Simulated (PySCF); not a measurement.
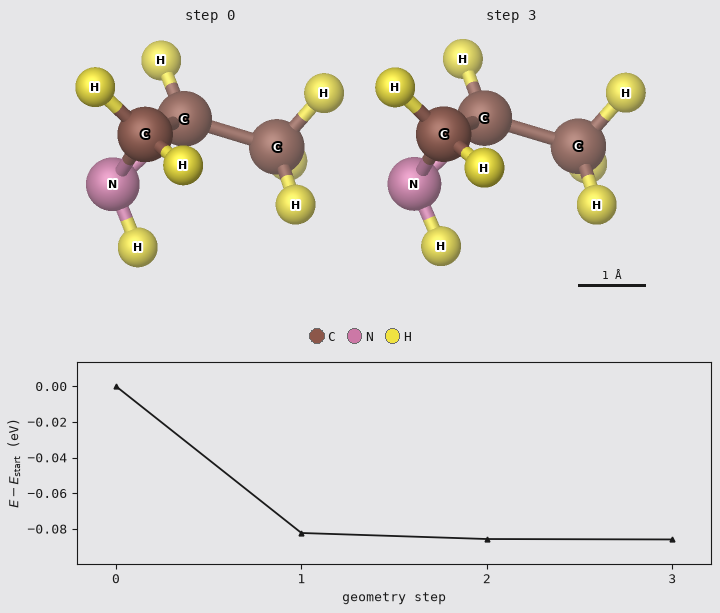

First and last geometry of a relaxation of C₃H₇N, with the history of the run. A ball-and-stick model, seen at a tilt.

The start comes from GFN2-xTB. Its atoms were then displaced at random by about 0.01 Å.

All numbers below come from PBE0-D3(BJ)/def2-SVP geometry optimisation, gas phase (PySCF 2.14.0, density-fitted response routines). 

What do the curves and the structures tell?

Answer. It converged. The largest moves after the best rigid fit, 0.044 Å, are those of H atoms. Largest moves by element: H 0.044 Å, C 0.038 Å, N 0.035 Å. Some distances before and after: C–H 1.057 → 1.097 Å, C–H 1.073 → 1.102 Å, C–C 1.484 → 1.503 Å, C–N 1.471 → 1.455 Å. Among the angles between lasting bonds that change: N–C–H 112.1° → 115.7°, C–N–H 113.0° → 110.2°, C–C–H 120.1° → 117.3°. Over 3 geometry steps the energy falls by 0.086 eV. The run took 6.6 s on 1 thread of Intel(R) Xeon(R) 6975P-C, on a shared host.

| step | E − E(0), eV |
| --- | --- |
| 0 | 0.0000 |
| 1 | -0.0823 |
| 2 | -0.0857 |
| 3 | -0.0859 |
